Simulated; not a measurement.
## Electronic structure of C3H8BrGa in real space

Input file:

```
crystal:
  periodic: [false, false, false]
  atoms:
    - {symbol: C, position_ang: [1.035668, 1.848750, -1.414521]}
    - {symbol: C, position_ang: [-0.598486, -0.904375, 0.013368]}
    - {symbol: C, position_ang: [-0.000404, -2.289302, -0.081845]}
    - {symbol: Br, position_ang: [1.894358, -2.150077, -0.817900]}
    - {symbol: Ga, position_ang: [0.049769, 0.137696, -1.595513]}
    - {symbol: H, position_ang: [1.842993, 1.901593, -2.152512]}
    - {symbol: H, position_ang: [0.353548, 2.686016, -1.609780]}
    - {symbol: H, position_ang: [1.458934, 1.975150, -0.413823]}
    - {symbol: H, position_ang: [-0.415937, -0.409827, -3.012157]}
    - {symbol: H, position_ang: [-1.693380, -0.986174, 0.023046]}
    - {symbol: H, position_ang: [-0.282828, -0.406288, 0.935502]}
    - {symbol: H, position_ang: [0.136262, -2.825130, 0.858779]}
    - {symbol: H, position_ang: [-0.501036, -2.927934, -0.809212]}
basis:
  gaussian:
    orbitals: def2-SVPD
output: {forces: true, orbitals: {seedname: orbitals}}
hamiltonian:
  xc: {name: PBE0}
```

Command:

```sh
dft run input.yaml --threads 2 --pin off --max-ram 4350MiB --events-out events.jsonl --progress --plain --runs-dir runs
```

Geometry: B3LYP/6-31G*.

Level of theory: isolated molecule in a Gaussian basis; Kohn-Sham density functional theory, functional PBE0.

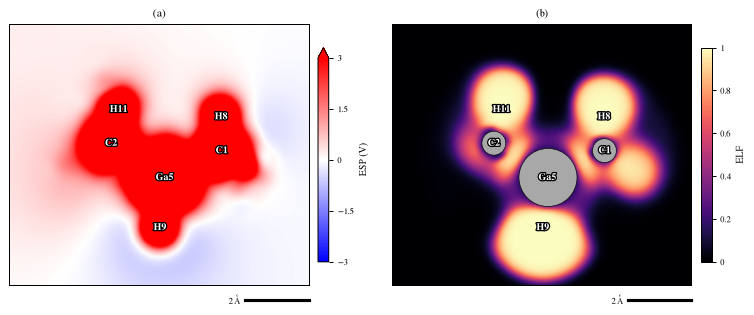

Figure 1. (a) molecular electrostatic potential; (b) ELF on the plane of atoms C2, Ga5 and H9. Grey discs cover the atomic cores in the ELF map.

> Interpret the plot.

Atoms in the plane: C, Ga and H.
C–Ga (1.98 Å): the ELF peaks at about 0.90 in the valence shell of C, 0.7 Å from its nucleus, and is about 0.60 at the midpoint.
C–H (1.09 Å): the ELF climbs to about 1 towards the hydrogen, as it does in any bond to H; a covalent bond by its length.
C–Ga (2.02 Å): the ELF peaks at about 0.95 in the valence shell of C, 0.7 Å from its nucleus, and is about 0.60 at the midpoint.
Ga–H (1.59 Å): the ELF climbs to about 1 towards the hydrogen.
In this plane, outside the dense part of the molecule, the potential is most negative (−0.6 V) near H9.

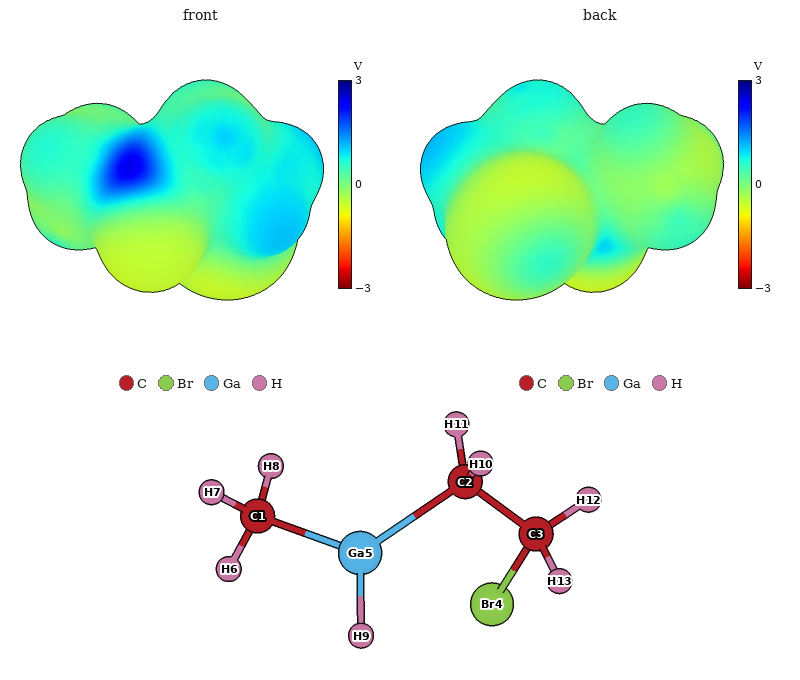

Figure 2. The electrostatic potential painted on the density surface at 0.002 e/bohr³, seen from the front and from behind; red is negative and blue positive. The bare structure is drawn below in the same view.

> Which sites attract a positive test charge, and which a negative one?

A positive charge is drawn to the negative regions and a negative charge to the positive ones. The most negative region (about −0.6 V) lies over Br4 and H9, the most positive (about +2.2 V) over Ga5. Br4 shows a σ-hole: about +0.5 V at the tip opposite its bond, against about −0.4 V on its flanks.

> What dipole moment does the calculation give?

Its dipole moment is 1.96 D.

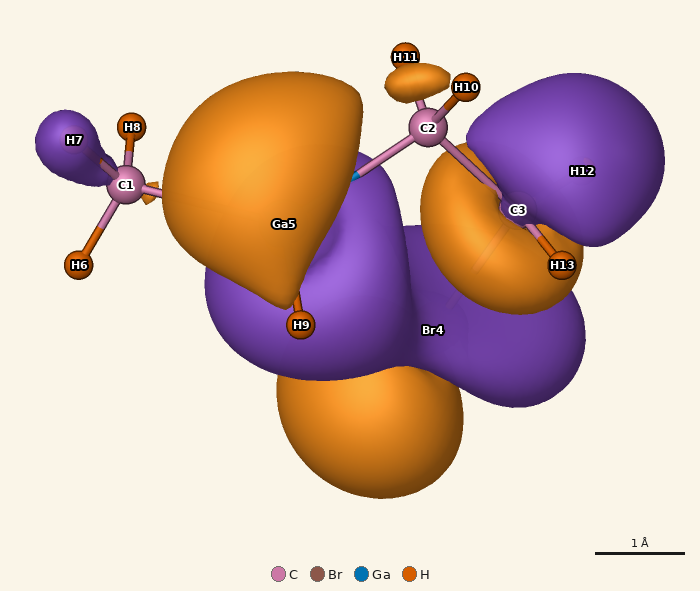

Figure 3. The LUMO at ±0.08 Å⁻³ᐟ² (orange and purple are the two phases), seen across its widest extent.

> Where does this orbital lie, and at what energy?

By Hirshfeld shares it lies mainly on Br4 (about 35 %), C3 (about 25 %) and Ga5 (about 25 %). Its energy is −0.98 eV.

Time and hardware: the run behind this (13 atoms in its input) took 16 s of wall time on 2 threads of AMD EPYC 7R43 (Zen 3). The host was shared, so the time is rough. The program was a development build.
